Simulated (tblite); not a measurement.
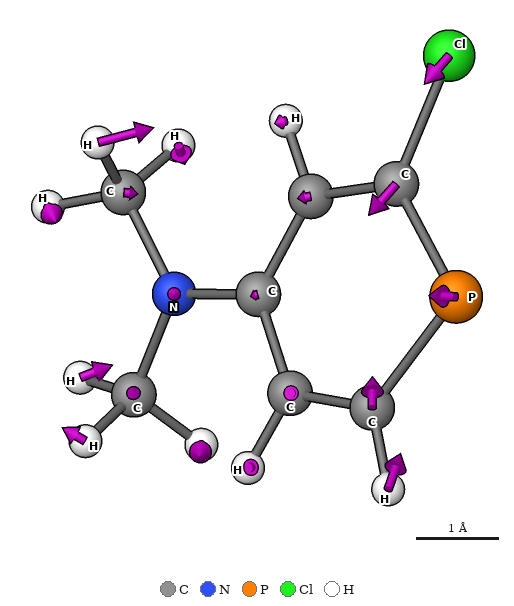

This is a relaxation of C₇H₉ClNP. The starting structure is drawn; purple arrows show the displacements, magnified 5 times. The two geometries are superimposed by the best rigid fit.

A ball-and-stick model, seen from a free direction.

Method: tblite, GFN2-xTB geometry optimisation, gas phase. 

Atoms of which element are displaced furthest, and by how much?

Answer. Hydrogen: up to 0.15 Å, against 0.11 Å for carbon.

Describe the change and its energy.

Answer. The energy falls by 0.397 eV in 46 geometry steps. The atom that moves furthest after the best rigid fit is an H atom (0.15 Å). By element the largest moves are H 0.15 Å, C 0.11 Å, Cl 0.10 Å, P 0.09 Å, N 0.03 Å. Among the contacts that change: C–P 1.832 → 1.736 Å, C–C 1.410 → 1.374 Å, C–N 1.404 → 1.368 Å, C–H 1.110 → 1.088 Å. Bond angles that change, for instance: P–C–C 123.9° → 127.9°, C–C–C 127.2° → 123.7°, C–C–H 114.0° → 117.1°. Cost: 0.36 s on 1 thread of Arm Neoverse V2 (shared host).
